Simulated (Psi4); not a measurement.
# SiCl3 (SMILES Cl[Si](Cl)Cl) at UPBE/cc-pCVQZ (density fitting, sweep point 7)

What is the vertical ionisation energy of SiCl3 at UPBE/cc-pCVQZ (density fitting, sweep point 7)? 

The results are computed with Psi4 1.11.

## Step 1: The system as given

SiCl3 has 4 atoms, charge 0, and is taken as a doublet. As SMILES, `Cl[Si](Cl)Cl`. The shape is that of a PBE0-D4/def2-TZVP optimisation.

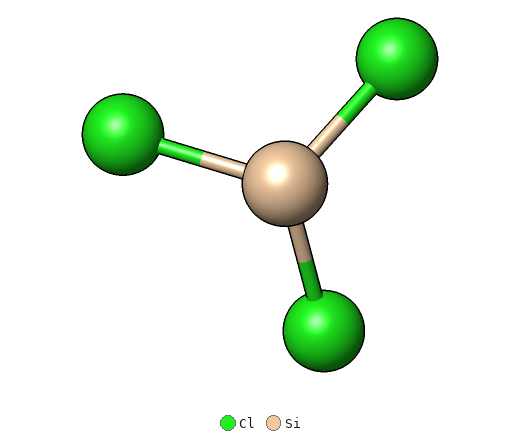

The structure, seen from a chosen angle (chlorine green, silicon light orange).

## Step 2: A single-point energy at UPBE/cc-pCVQZ (density fitting, sweep point 7)

job.in reads:

```
memory 1600 MB

molecule {
  0 2
  Cl    -2.88145439    -1.11796198     1.94660688
  Si     0.21939720     0.73585935     0.58694893
  Cl     3.20251886    -1.70793447     0.41385002
  Cl    -0.54046167     2.08984812    -2.94740584
  units au
  symmetry c1
}

set {
  reference uks
  puream true
  scf_type df
  dft_radial_points 99
  dft_spherical_points 590
  maxiter 100
}

energy('pbe/cc-pCVQZ')
print_variables()
```

Run with:

```console
$ psi4 job.in job.out -n 1
```

job.out, cut to the lines that bear on the results:

```text
[...]
  Running in c1 symmetry.
[...]
  Nuclear repulsion =  322.527487457441566
[...]
  Multiplicity = 2
[...]
  Nalpha       = 33
  Nbeta        = 32
[...]
    Number of basis functions: 436
[...]
   @DF-UKS iter   1: -1669.48186615213149    7.08302e-02   1.57139e-03 DIIS/ADIIS
[...]
   @DF-UKS iter   8: -1669.60268971109053   -2.30372e-07   2.91616e-07 DIIS
[...]
   @S^2 Observed:                7.519923888E-01
[...]
    Orbital Energies [Eh]
    ---------------------
    Alpha Occupied:
       1A   -100.681701     2A   -100.681701     3A   -100.681694
       4A    -65.502368     5A     -9.198585     6A     -9.198583
       7A     -9.198578     8A     -7.019241     9A     -7.019239
      10A     -7.019234    11A     -7.013250    12A     -7.013247
      13A     -7.013243    14A     -7.012606    15A     -7.012605
      16A     -7.012600    17A     -5.147165    18A     -3.558709
      19A     -3.557409    20A     -3.557408    21A     -0.803313
      22A     -0.771115    23A     -0.771106    24A     -0.494899
      25A     -0.398678    26A     -0.398665    27A     -0.358989
      28A     -0.330250    29A     -0.330232    30A     -0.311167
      31A     -0.311153    32A     -0.297106    33A     -0.216848
[...]
  @DF-UKS Final Energy: -1669.60268971109053
   => Energetics <=
    Nuclear Repulsion Energy =            322.5274874574415662
    One-Electron Energy =               -2950.5043822951392940
    Two-Electron Energy =                1063.3937547498176173
    DFT Exchange-Correlation Energy =    -105.0195496232105370
    Empirical Dispersion Energy =           0.0000000000000000
    VV10 Nonlocal Energy =                  0.0000000000000000
    Total Energy =                      -1669.6026897110905338
  UHF NO Occupations:
  HONO-2 :   31  A 1.9998489
  HONO-1 :   32  A 1.9993807
[...]
 Multipole Moments:
 ------------------------------------------------------------------------------------
     Multipole            Electronic (a.u.)      Nuclear  (a.u.)        Total (a.u.)
 ------------------------------------------------------------------------------------
 L = 1.  Multiply by 2.5417464519 to convert [e a0] to [Debye]
 Dipole X            :         -0.0508678            0.0921694            0.0413016
 Dipole Y            :         -0.1707870            0.3091565            0.1383695
 Dipole Z            :         -0.1361690            0.2465790            0.1104100
 Magnitude           :                                                    0.1817754
[...]
```

Wall time 78 s (1 thread of Intel Xeon Platinum 8259CL at 2.50GHz (Skylake/Cascade Lake), shared host); peak memory 1.4 GiB.

## Step 3: The singlet cation, same level

job.inp reads:

```
memory 1600 mb

molecule m {
  1 1
  Cl    -2.88145439    -1.11796198     1.94660688
  Si     0.21939720     0.73585935     0.58694893
  Cl     3.20251886    -1.70793447     0.41385002
  Cl    -0.54046167     2.08984812    -2.94740584
  units bohr
  symmetry c1
}

set basis cc-pCVQZ
set puream true
set scf_type df
set dft_radial_points 99
set dft_spherical_points 590

result, w = energy("pbe", return_wfn=True)
```

Run with:

```console
$ psi4 -n 1 job.inp job.out
```

job.out, cut to the lines that bear on the results:

```text
[...]
  Running in c1 symmetry.
[...]
  Nuclear repulsion =  322.527487457441566
[...]
  Multiplicity = 1
[...]
  Nalpha       = 32
  Nbeta        = 32
[...]
    Number of basis functions: 436
[...]
   @DF-RKS iter   1: -1669.20766902705623    3.45027e-01   1.34893e-03 DIIS/ADIIS
[...]
   @DF-RKS iter   8: -1669.27540242622581   -8.13344e-07   2.99358e-07 DIIS
[...]
    Orbital Energies [Eh]
    ---------------------
    Doubly Occupied:
       1A   -100.911509     2A   -100.911495     3A   -100.911471
       4A    -65.773530     5A     -9.425736     6A     -9.425725
       7A     -9.425704     8A     -7.247953     9A     -7.247942
      10A     -7.247919    11A     -7.240313    12A     -7.240302
      13A     -7.240281    14A     -7.238735    15A     -7.238723
      16A     -7.238702    17A     -5.413495    18A     -3.827682
      19A     -3.822327    20A     -3.822326    21A     -1.020224
      22A     -0.986270    23A     -0.986253    24A     -0.713383
      25A     -0.613441    26A     -0.613421    27A     -0.570169
      28A     -0.539026    29A     -0.539011    30A     -0.519173
      31A     -0.519154    32A     -0.504305
[...]
  @DF-RKS Final Energy: -1669.27540242622581
   => Energetics <=
    Nuclear Repulsion Energy =            322.5274874574415662
    One-Electron Energy =               -2935.6180603602274459
    Two-Electron Energy =                1048.4859866799265546
    DFT Exchange-Correlation Energy =    -104.6708162033665701
    Empirical Dispersion Energy =           0.0000000000000000
    VV10 Nonlocal Energy =                  0.0000000000000000
    Total Energy =                      -1669.2754024262258099
[...]
 Multipole Moments:
 ------------------------------------------------------------------------------------
     Multipole            Electronic (a.u.)      Nuclear  (a.u.)        Total (a.u.)
 ------------------------------------------------------------------------------------
 L = 1.  Multiply by 2.5417464519 to convert [e a0] to [Debye]
 Dipole X            :          0.0657665            0.0921694            0.1579359
 Dipole Y            :          0.2206341            0.3091565            0.5297907
 Dipole Z            :          0.1761461            0.2465790            0.4227251
 Magnitude           :                                                    0.6959299
[...]
```

It took 49 s on 1 thread of Intel Xeon Platinum 8259CL at 2.50GHz (Skylake/Cascade Lake), shared host; peak memory 1.4 GiB.

## Step 4: What came out

Level: UPBE/cc-pCVQZ (density fitting, sweep point 7).

| quantity | value |
| --- | --- |
| doublet SiCl3: total energy | -1669.60269 Eh |
| doublet SiCl3: dipole moment | 0.46 D |
| doublet SiCl3: HOMO energy (highest over α and β) | -5.90 eV |
| doublet SiCl3: LUMO energy (lowest over α and β) | -4.33 eV |
| doublet SiCl3: ⟨S²⟩ | 0.752 |
| singlet cation: total energy | -1669.27540 Eh |
| singlet cation: HOMO energy | -13.72 eV |
| singlet cation: LUMO energy | -11.75 eV |
| singlet cation: HOMO–LUMO gap | 1.97 eV |
| vertical ionisation energy (to the singlet cation) | 8.906 eV |

What this shows: The vertical ionisation energy comes to 8.91 eV (859 kJ/mol). Only the singlet of the ionised species was computed; a triplet could lie lower.
